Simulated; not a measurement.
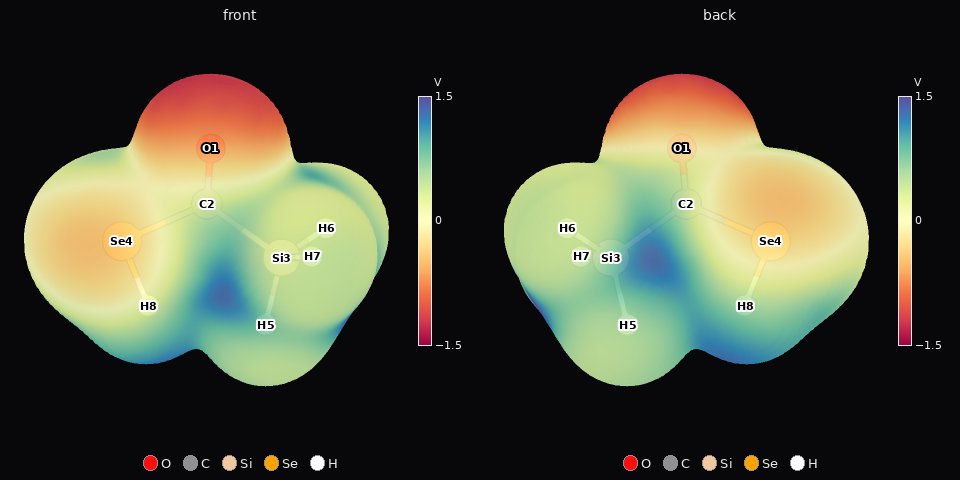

*CH4OSeSi. The electrostatic potential painted on the density surface at 0.002 e/bohr³, seen from the front and from behind; the colour scale runs from red (negative) to blue (positive).*

The calculation used RKS PBE-D4/def2-SVP.

```xyz
8

O     1.4645   -0.8964    1.3080
C     0.5455   -0.7479    0.5353
Si    0.0686    1.0212   -0.1090
Se   -0.4984   -2.3224   -0.0906
H    -1.0886    0.9695   -1.0657
H    -0.2813    1.8464    1.0955
H     1.2851    1.5860   -0.7835
H    -1.4033   -1.5135   -0.9458
```

**Where is the surface potential most negative and most positive?**

The most negative region (about −1.2 V) lies over O1, the most positive (about +1.4 V) over Si3. O1 is a likely acceptor of a hydrogen bond.

Timing: the PBE-D4/def2-SVP relaxation behind this (8 atoms in its input) needed 27 s of wall time on 2 threads of Intel Xeon Platinum 8488C (Sapphire Rapids), with a peak memory of 0.17 GiB. The host was shared with other jobs. The program was a development build.
